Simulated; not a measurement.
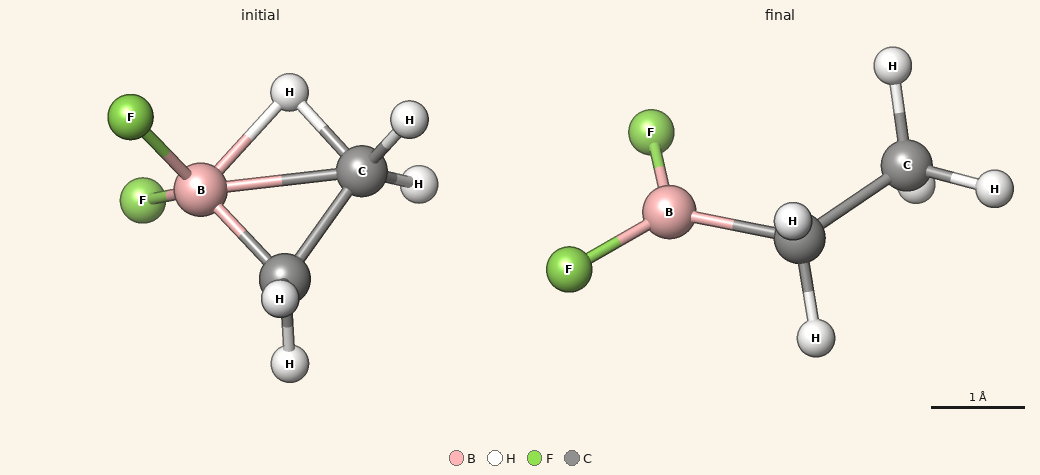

The structure of C2H5BF2 (started from a transition state, displaced along its imaginary mode) before (left) and after (right) a relaxation, at one scale.

The picture is a ball-and-stick view, seen at a tilt.

These are results of an electronic-structure code, RKS PBE0-D4/def2-TZVP, not measurements.

The input:
```yaml
crystal:
  periodic: [false, false, false]
  atoms:
    - {symbol: B, position_ang: [-0.380589, 0.411225, -0.681042]}
    - {symbol: H, position_ang: [-1.160197, -0.508641, 0.161725]}
    - {symbol: F, position_ang: [-0.620487, -0.251649, -1.916732]}
    - {symbol: F, position_ang: [-1.212590, 1.550476, -0.497380]}
    - {symbol: C, position_ang: [0.854103, 0.302437, -0.027791]}
    - {symbol: C, position_ang: [-0.077242, -0.592974, 0.720789]}
    - {symbol: H, position_ang: [1.651213, -0.181484, -0.620348]}
    - {symbol: H, position_ang: [1.190224, 1.221792, 0.484589]}
    - {symbol: H, position_ang: [0.107420, -1.674761, 0.637574]}
    - {symbol: H, position_ang: [-0.352055, -0.276421, 1.738414]}
basis:
  gaussian: {orbitals: def2-TZVP}
hamiltonian: {xc: pbe0, dispersion: d4}
relax: {f_tol: 0.005, max_steps: 200}
```

Question: What changed between the two?

Answer: The energy falls by 184.6 kJ/mol in 49 accepted moves (58 points after the start). Largest force component: 5.6 eV/Å at the start, 0.0032 eV/Å at the end. The line search rejected the trial steps at points 15, 18, 23, 31, 34, 37, 44, 47 and more of the run, counted from 0. The forces were under the threshold at step 10 (counted from 0), but the run went on from there. F3 moves most after the best rigid fit: 1.94 Å. Largest moves by element: F 1.94 Å, H 1.11 Å, B 0.61 Å, C 0.45 Å. Among the contacts that change: B1–H2 1.471 → 2.885 Å, B1–C6 1.751 → 2.611 Å, B1–C5 1.401 → 1.558 Å, H2–C6 1.222 → 1.092 Å. Bonds break: B1–H2 (1.47 → 2.89 Å). Bond angles that change, for instance: B1–C5–C6 74.4° → 115.9°, H7–C5–H8 113.2° → 103.9°, B1–C5–H7 114.8° → 107.2°. The run took about 8 core-minutes on a shared host.
